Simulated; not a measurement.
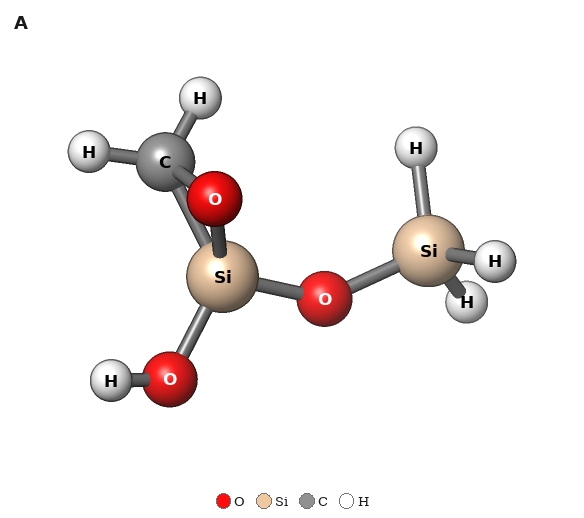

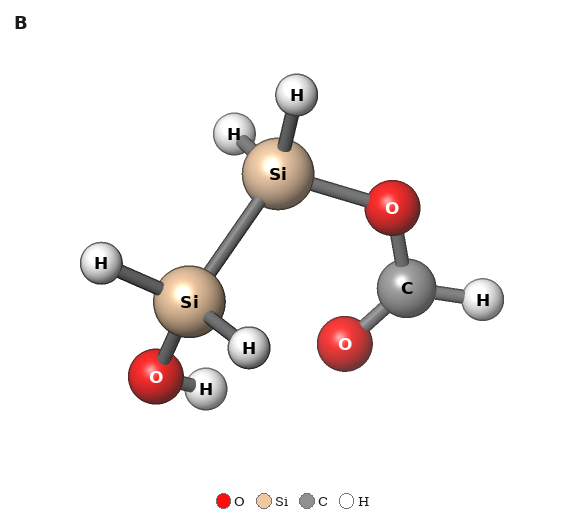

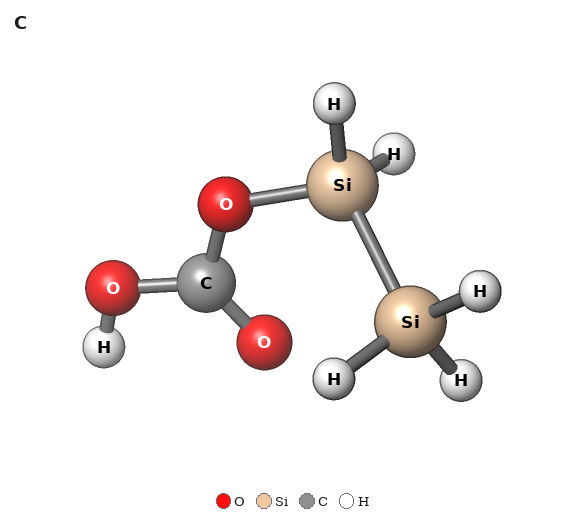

3 stationary structures of one formula. Geometries: PBE0-D4/def2-TZVP. Electronic energies: CCSD(T)/CBS (MP2 limit from def2-TZVPP and def2-QZVPP plus CCSD(T) − MP2), without zero-point energy. No frequency run is at hand to confirm each as a minimum. Each is one conformer, not always the lowest.

Which is lowest in energy, and by how much?

A is lowest; B lies 31.2 kcal/mol above it, C lies 52.7 kcal/mol above it. A is `O[Si@@]1(O[SiH3])CO1`, B is `O=CO[SiH2][SiH2]O`, C is `O=C(O)O[SiH2][SiH3]`.
